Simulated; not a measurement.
# Mo2N monolayer: modes against uniaxial strain along the armchair direction, normal to a, with the width clamped, part 2 of 2

Aim: how do the optical modes of Mo2N monolayer shift and split under this strain?

DFT PBE, scalar-relativistic, plane waves, PAW; PAW set soft_1.

So far, highest optical mode at the zone centre (no LO-TO term) (cm⁻¹): step 5 (zone-centre response at rest) 593.

### Step 7. Modes of this member: uniaxial strain of +5 % along the armchair direction, normal to a, with the width clamped

The zone-centre modes follow for uniaxial strain of +5 % along the armchair direction, normal to a, with the width clamped.

input.yaml reads:

```yaml
crystal:
  lattice:
    - [2.8011454422, 0.0, 0.0]
    - [-1.4005727211, 2.5471562682, 0.0]
    - [0.0, 0.0, 28.6]
  atoms:
    - { symbol: "N", position: [0.0, 0.0, 0.3496503497] }
    - { symbol: Mo, position: [0.3214039406, 0.6428078812, 0.3957719306] }
    - { symbol: Mo, position: [0.6785960594, 0.3571921188, 0.3035287688] }
  periodic: [true, true, false]
kpoints:
  mp_grid: { grid: [18, 18, 1] }
hamiltonian:
  xc: pbe
  pseudopotentials: { kind: paw, paw: { folder: soft_1 } }
scf:
  occupations: { method: methfessel_paxton, width: 0.2 }
output:
  eigenvalues: true
phonons:
  method: dfpt
```

Run with:

```bash
$ dft run input.yaml --threads 4 --pin off --max-ram 16384MiB --backend cpu --events-out ev --progress --plain --runs-dir out
```

Numbers of over 12 decimals in the logs are rounded to 6 here.

What it wrote:

```text
[...]
Crystal: 3 atoms, lattice volume = 204.060 Å³
Basis set: ecut = 420 eV, 3995 PW (Γ), exchange–correlation on 40×40×384 points (8 copies of the dense FFT grid, shifted against one another)
Bands: 21, of which v1, the nominal top of the filled ones, is band 17 counted from 1 (16 counted from 0)
Symmetry: 4 space group operations
k-points: 91 of 324 (irreducible under 2 space group operations, time reversal used)
[...]
SCF iter   1: F=—  HF=-10297.629457 eV  |F-HF|=—  |Δ(HF+E_count)|=         —  Δρ=7.53e-2  dr2=1.61e1  ethr=3.10e-3  ⟨swp⟩=12.3  Hψ=33939  notcnv=0
[...]
SCF iter  12: F=-10293.862696 eV  HF=-10293.862696 eV  |F-HF|=1.04e-10  |Δ(HF+E_count)|=  8.22e-10  S|Δr|=    0.00e0  Δρ=5.38e-8  dr2=4.16e-12  ethr=1.00e-12  ⟨swp⟩=23.4  Hψ=23696  notcnv=0
SCF 1 converged in 12 iterations: F = -10293.862696 eV  dr2 = 4.16e-12
  Residual-converged pass: ⟨swp⟩=1.0  Hψ=2640  notcnv=0  max |occ|·‖R‖ = 7.1e-9 eV (tolerance 1.0e-8 eV)  dr2=4.16e-12  dr2_onsite=8.42e-14  max |Δocc| = 1.4e-12
[...]
SCF converged after 12 iterations
[...]
Free energy (F): -10293.862696 eV
[...]
Internal energy: -10293.863069 eV  (E = F + TS)
E sigma→0 (E₀):  -10293.862790 eV
Entropy (-TS):   0.000373 eV (0.124 meV/atom)
Fermi energy:    -4.971227 eV
[...]
--- Band table (eV; the first three rows and the last of 91) ---
  k-point 0: bands = [... 13 lower, -6.7206, -6.0634, -5.8173, -5.7899, -5.2501, -4.5986, -4.5225, -4.4389, ... 4 higher]
  k-point 1: bands = [... 13 lower, -6.8732, -6.0160, -5.9032, -5.7093, -5.2631, -4.9883, -4.5419, -3.9131, ... 4 higher]
  k-point 2: bands = [... 13 lower, -7.2070, -6.2528, -5.9079, -5.4736, -5.1757, -5.0458, -4.6541, -3.7117, ... 4 higher]
  k-point 90: bands = [... 13 lower, -6.9968, -6.5141, -5.9678, -4.6933, -3.6824, -3.3424, -2.3937, -1.9746, ... 4 higher]
  ° read free of the cell's end (the report's vacuum.weakly_bound_levels)
[...]
ASR residual: 6.729e-5 → 0.000e0 eV/Å²; symmetrization residual: 1.162e-5 eV/Å²
[...]
ASR residual per site (eV/Å²): 6.73e-5 1.78e-5 1.91e-5
  Γ frequencies (cm⁻¹): -37.65 0.00 0.00 0.00 109.62 129.66 206.48 302.73 605.94
[...]
```

Elapsed: 2.2 min, on 4 threads of Arm Neoverse V1, shared host; peak memory 1.4 GiB; 8.3 min of CPU time.

This step gave:

```
sum-rule residual before enforcement                    : 6.73e-5 eV/Å²
point group                                             : 2/m
highest optical mode at the zone centre (no LO-TO term) : 605.9 cm⁻¹
lowest optical zone-centre mode                         : -37.65 cm⁻¹
```

Patterns of degenerate modes are one choice out of their space. Modes at Γ, with each element's share of the kinetic energy (negative means imaginary):

```csv
mode,frequency (cm⁻¹),symmetry,N %,Mo %
1,-37.6,Au,93,7
2,0.0,acoustic,7,93
3,0.0,acoustic,7,93
4,0.0,acoustic,7,93
5,109.6,Ag,0,100
6,129.7,Bg,0,100
7,206.5,Ag,0,100
8,302.7,Bu,93,7
9,605.9,Bu,93,7
```

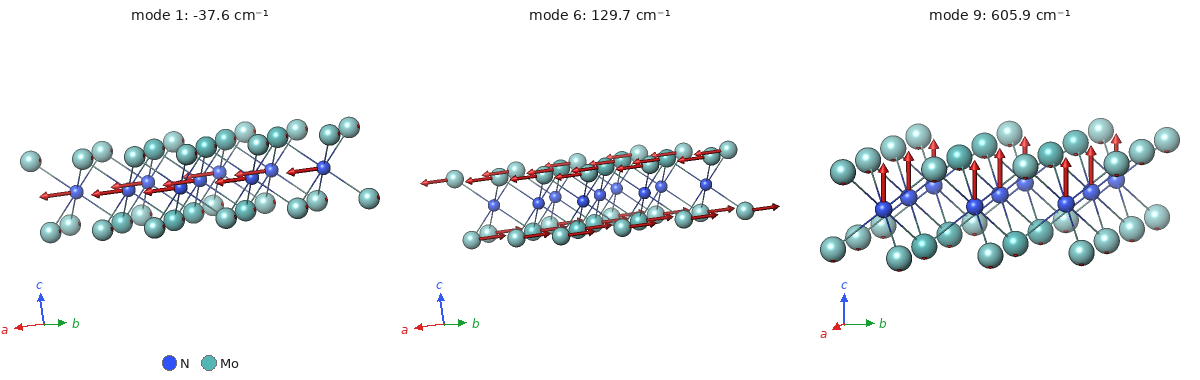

Displacement patterns of modes 1, 6 and 9 at Γ; arrows are exaggerated. 2×2×1 cells are drawn. Some periodic images of atoms are drawn too.

The lowest optical mode is imaginary, 37.6i cm⁻¹, so the energy falls along it, and the highest lies at 605.9 cm⁻¹.

For the highest optical mode at the zone centre (no LO-TO term), step 5 gave 593 cm⁻¹; this run, with strain 5 %, gives 606 cm⁻¹ (+2 %).

### Step 8. A member of the series: uniaxial strain of -3 % along the armchair direction, normal to a, with the width clamped

The cell takes a uniaxial strain of -3 % along the armchair direction, normal to a, with the width clamped. The cell is held, and the atoms relax in it.

input.yaml, the sections that differ from step 7:

```yaml
crystal:
  lattice:
    - [2.8011454422, 0.0, 0.0]
    - [-1.4005727211, 2.3530872193, 0.0]
    - [0.0, 0.0, 28.6]
  atoms:
    - { symbol: "N", position: [0.0, 0.0, 0.3496503497] }
    - { symbol: Mo, position: [0.3359409353, 0.6718818706, 0.3991721001] }
    - { symbol: Mo, position: [0.6640590647, 0.3281181294, 0.3001285993] }
  periodic: [true, true, false]
output:
  forces: true
  stress: true
  eigenvalues: true
relax:
  adjacent_minimum: "off"
  f_tol: 0.001
  max_steps: 60
# kpoints, hamiltonian, scf: as in step 7
# phonons: removed
```

What it wrote:

```text
[...]
Crystal: 3 atoms, lattice volume = 188.512 Å³
Basis set: ecut = 420 eV, 3721 PW (Γ), exchange–correlation on 40×40×384 points (8 copies of the dense FFT grid, shifted against one another)
Bands: 21, of which v1, the nominal top of the filled ones, is band 17 counted from 1 (16 counted from 0)
Symmetry: 4 space group operations
[...]
--- Relaxed structure (4 steps of the walk, 4 accepted, 0 SCFs on fresh bases) ---
  F+E_penalty+E_count = -10293.86351167 eV   max|allowed force component| = 4.346e-4 eV/Å
  cell:  # Å, volume = 188.5123 Å³
    - [2.8011454422, 0.0, 0.0]
    - [-1.4005727211, 2.3530872193, 0.0]
    - [0.0, 0.0, 28.6]
  atoms:
    - { symbol: N, position: [0, 0.0, 0.349650] }
    - { symbol: Mo, position: [0.337282, 0.674564, 0.399546] }
    - { symbol: Mo, position: [0.662718, 0.325436, 0.299755] }
[key lines of the parts left out:]
SCF converged after 5 iterations
Free energy (F): -10293.863512 eV
Fermi energy:    -5.103861 eV
P = ½ c Tr σ = 3.4830 N/m
```

The job ended after 23 s (4 threads; peak memory 0.59 GiB).

Relaxation path:

```csv
step,energy less that of the first step (eV),largest force component (eV/Å)
1,0.0000,0.1484
2,-0.0017,0.0376
3,-0.0018,0.0043
4,-0.0018,0.0004
```

Forces are held to the 4 operations that the run works with; a distortion that breaks them can't arise in this run.

The atoms that moved most (Å):

```csv
atom,dx,dy,dz,length
Mo2,0.000,0.006,0.011,0.012
Mo3,0.000,-0.006,-0.011,0.012
```

The relaxed structure:

```xyz
3
Lattice="2.8011 0.0000 0.0000 -1.4006 2.3531 0.0000 0.0000 0.0000 28.6000" Properties=species:S:1:pos:R:3
N     0.0000    0.0000   10.0000
Mo    0.0000    1.5873   11.4270
Mo    1.4006    0.7658    8.5730
```

This step gave:

| Quantity | Value |
| --- | --- |
| area per atom | 2.197 Å² |

The largest force component left is 0.43 meV/Å.

### Step 9. Zone-centre modes of the member: uniaxial strain of -3 % along the armchair direction, normal to a, with the width clamped

The zone-centre modes follow for uniaxial strain of -3 % along the armchair direction, normal to a, with the width clamped.

input.yaml, the sections that differ from step 8:

```yaml
crystal:
  lattice:
    - [2.8011454422, 0.0, 0.0]
    - [-1.4005727211, 2.3530872193, 0.0]
    - [0.0, 0.0, 28.6]
  atoms:
    - { symbol: "N", position: [0.0, 0.0, 0.3496503497] }
    - { symbol: Mo, position: [0.3372819916, 0.6745639832, 0.3995461755] }
    - { symbol: Mo, position: [0.6627180084, 0.3254360168, 0.2997545239] }
  periodic: [true, true, false]
output:
  eigenvalues: true
phonons:
  method: dfpt
# kpoints, hamiltonian, scf: as in step 8
# relax: removed
```

What it wrote:

```text
[...]
Crystal: 3 atoms, lattice volume = 188.512 Å³
Basis set: ecut = 420 eV, 3721 PW (Γ), exchange–correlation on 40×40×384 points (8 copies of the dense FFT grid, shifted against one another)
Bands: 21, of which v1, the nominal top of the filled ones, is band 17 counted from 1 (16 counted from 0)
Symmetry: 4 space group operations
[...]
k-point 90: bands = [... 13 lower, -6.9104, -6.5901, -6.3150, -5.1118, -3.8923, -3.4491, -2.3315, -2.2787, ... 4 higher]
  ° read free of the cell's end (the report's vacuum.weakly_bound_levels)
[...]
ASR residual: 5.257e-5 → 0.000e0 eV/Å²; symmetrization residual: 8.534e-6 eV/Å²
[...]
ASR residual per site (eV/Å²): 4.55e-5 5.26e-5 5.22e-5
  Γ frequencies (cm⁻¹): 0.00 0.00 0.00 116.78 121.20 196.20 289.82 311.45 570.03
[...]
[key lines of the parts left out:]
SCF converged after 12 iterations
Free energy (F): -10293.863512 eV
Fermi energy:    -5.103857 eV
```

Run time: 2.1 min. Hardware: 4 threads; peak memory 1.3 GiB.

Numbers from this step:

```
sum-rule residual before enforcement                    : 5.26e-5 eV/Å²
highest optical mode at the zone centre (no LO-TO term) : 570.0 cm⁻¹
lowest optical zone-centre mode                         : 116.8 cm⁻¹
```

Patterns of degenerate modes are one choice out of their space. Modes at Γ, with each element's share of the kinetic energy:

```csv
mode,frequency (cm⁻¹),symmetry,N %,Mo %
1,0.0,acoustic,7,93
2,0.0,acoustic,7,93
3,0.0,acoustic,7,93
4,116.8,Bg,0,100
5,121.2,Ag,0,100
6,196.2,Ag,0,100
7,289.8,Au,93,7
8,311.4,Bu,93,7
9,570.0,Bu,93,7
```

The lowest optical mode is real, 117 cm⁻¹, and the highest lies at 570.0 cm⁻¹.

For the highest optical mode at the zone centre (no LO-TO term), step 5 gave 593 cm⁻¹; this run, with strain -3 %, gives 570 cm⁻¹ (-4 %).

### Step 10. All members side by side

The members are set side by side, also those not shown above.

Energies are extrapolated to zero smearing, and E0 is that at rest; imaginary frequencies occur in the series; the cell is clamped and the atoms are relaxed; all runs use 18×18×1 k points and Methfessel-Paxton smearing of 0.2 eV. State of the crystal along the series:

```csv
strain (%),E - E0 (meV/atom)
-3,10.62
-2,4.11
-1,0.7815
0,0
1,0.6072
2,1.871
3,3.758
4,6.548
5,10.71
```

Optical modes are counted from below at rest and tracked from member to member by their patterns, and modes that stay within 0.3 cm⁻¹ of each other stand once; labels, where given, are those at rest, then, where named, those of the strained cell; imaginary frequencies occur in the series; the cell is clamped and the atoms are relaxed; all runs use 18×18×1 k points and Methfessel-Paxton smearing of 0.2 eV. Optical modes along the series:

```csv
strain (%),optical mode 1 Eg to Ag single part (cm⁻¹),optical mode 2 Eg to Bg single part (cm⁻¹),optical mode 3 A1g to Ag (cm⁻¹),optical mode 4 Eu to Au single part (cm⁻¹),optical mode 5 Eu to Bu single part (cm⁻¹),optical mode 6 A2u to Bu (cm⁻¹)
-3,121.2,116.8,196.2,289.8,311.4,570
-2,124.4,119.5,192.3,284.3,296.5,577.8
-1,125.2,121.7,186.2,271.8,274.4,584.7
0,123.8,123.8,178.9,252.2,252.2,592.5
1,119.9,125.8,176.4,224.7,241.6,600.9
2,113.3,127.5,181.8,184.8,250.6,607
3,108,128.8,190.9,127.4,272.2,609.2
4,108.5,129.4,199.8,57.94,292.3,608.2
5,109.6,129.7,206.5,-37.65,302.7,605.9
```

Value and slope at zero strain of a cubic (a lower polynomial where under five rows exist) through the rows within 2 % of rest. Slopes at rest:

```csv
mode,frequency (cm⁻¹),shift per percent of strain (cm⁻¹)
optical mode 1 Eg to Ag single part,123.8,-2.6
optical mode 2 Eg to Bg single part,123.8,2.05
optical mode 3 A1g to Ag,179.2,-5.68
optical mode 5 Eu to Bu single part,252.5,-18.08
optical mode 6 A2u to Bu,592.7,8.35
```

### Step 11. What came out

```json
{
 "members": "9",
 "highest optical mode at the zone centre (no LO-TO term), at rest": "592.5 cm⁻¹",
 "optical mode 2 Eg to Bg single part, shift per percent": "2.05 cm⁻¹",
 "optical mode 3 A1g to Ag, shift per percent": "-5.68 cm⁻¹",
 "optical mode 5 Eu to Bu single part, shift per percent": "-18.08 cm⁻¹",
 "optical mode 6 A2u to Bu, shift per percent": "8.35 cm⁻¹"
}
```

In words: The strain lowers the symmetry: the level at 252.2 cm⁻¹ splits, into -37.6 and 302.7 cm⁻¹ at +5 %. Within 2 % of rest optical mode 1 Eg to Ag single part, optical mode 3 A1g to Ag and optical mode 5 Eu to Bu single part bend away from a straight line, so a single slope holds only near rest. The width is clamped, so the contraction across the strain that a free sheet shows is left out. A mode is imaginary at strain (%) 5, where this structure is not a minimum. These are harmonic frequencies at zero temperature: anharmonic shifts, linewidths and thermal expansion are left out. With no gap, or one that is small against the smearing, the frequencies hang on the k mesh and the smearing, most of all near Kohn anomalies. The runs are without spin polarisation, although the cell has an odd electron count. The starting cell was built on a prototype and not taken from a measurement. Only the zone centre was solved, so an instability at another wavevector cannot show here.

[Logs are printed without paths, hosts, clocks, repeated set-up lines and the standing remarks that a program may print on its own settings, such as how far it seeks lower states.]

[Hosts, paths, dates, database ids (printed as entryN), source tags and the programs' standing remarks are cut or masked in the printed files.]
